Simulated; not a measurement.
**Run report: C₂H₂FSi, geometry relaxation**

The run: geometry relaxation of C₂H₂FSi, multiplicity 2. Method and program: UKS BHLYP/def2-SVP.

It belongs to a series of runs on one base structure; here: end point A relaxed.

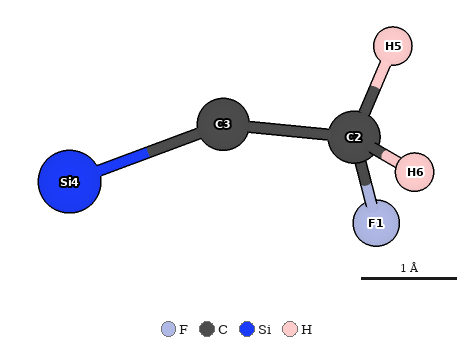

Figure 1. The structure as given in the input (ball-and-stick view, seen at a tilt; atoms are numbered from 1 in the order of the input). Bond lengths as drawn: C–C 1.44 Å, C–F 1.42 Å, C–H 1.10 Å and C–Si 1.75 Å.

The input:
```yaml
crystal:
  periodic: [false, false, false]
  atoms:
    - { symbol: F, position_ang: [1.30367, 0.02132, 0.7785] }
    - { symbol: C, position_ang: [0.10051, 0.48257, 0.18596] }
    - { symbol: C, position_ang: [-0.64878, -0.50888, -0.54488] }
    - { symbol: Si, position_ang: [-0.69119, -2.2054, -0.97527] }
    - { symbol: H, position_ang: [0.41315, 1.3102, -0.46825] }
    - { symbol: H, position_ang: [-0.47736, 0.90019, 1.02394] }
magnetization:
  spin_polarized: true
  initial_magnetization: 1
basis:
  gaussian: { orbitals: def2-SVP }
hamiltonian:
  xc: bhlyp
relax:
  f_tol: 0.015
  max_steps: 40
```

Machine: 1 thread of Intel Xeon @ 2.50GHz (Skylake/Cascade Lake), 192 GiB of memory available, shared host.

Launched with:
```bash
dft run input.yaml --threads 1 --pin off --max-ram 2048MiB --backend cpu --events-out ev --progress --plain --runs-dir out
```

Log:
```
Error: YAML parse error: error: line 16 column 7: hamiltonian.xc: unknown variant `bhlyp`, expected one of `lda`, `lda-pw`, `pw92`, `pbe`, `pbesol`, `rpbe`, `revpbe`, `blyp`, `pbe0`, `revpbe0`, `b3lyp`, `b3lyp5`, `hse06`, `wpbeh`, `hiss`, `lc_wpbe`, `cam_b3lyp`, `hf`, `r2scan`, `r2scanh`, `r2scan0`, `r2scan50`
  --> <input>:16:7
   |
14 |   gaussian: { orbitals: def2-SVP }
15 | hamiltonian:
16 |   xc: bhlyp
   |       ^ hamiltonian.xc: unknown variant `bhlyp`, expected one of `lda`, `lda-pw`, `pw92`, `pbe`, `pbesol`, `rpbe`, `revpbe`, `blyp`, `pbe0`, `revpbe0`, `b3lyp`, `b3lyp5`, `hse06`, `wpbeh`, `hiss`, `lc_wpbe`, `cam_b3lyp`, `hf`, `r2scan`, `r2scanh`, `r2scan0`, `r2scan50`
17 | relax:
18 |   f_tol: 0.015
   |
```

What the run reported:

```tsv
quantity	value
outcome	refused by the program
```

The program refused the input: “YAML parse error: error: line 16 column 7: hamiltonian.xc: unknown variant `bhlyp`, expected one of `lda`, `lda-pw`, `pw92`, `pbe`, `pbesol`, `rpbe`, `revpbe`, `blyp`, `pbe0`, `revpbe0`, `b3lyp`, `b3lyp5`, `hse06`, `wpbeh`, `hiss`, `lc_wpbe`, `cam_b3lyp`, `hf`, `r2scan`, `r2scanh`, `r2scan0`, `r2scan50` --> …”

The BHLYP/def2-SVP relaxation behind this (6 atoms in its input) lasted 0.01 s of wall time on one thread of Intel Xeon Platinum 8259CL (Skylake/Cascade Lake). The machine was shared with other jobs. The program was a development build.
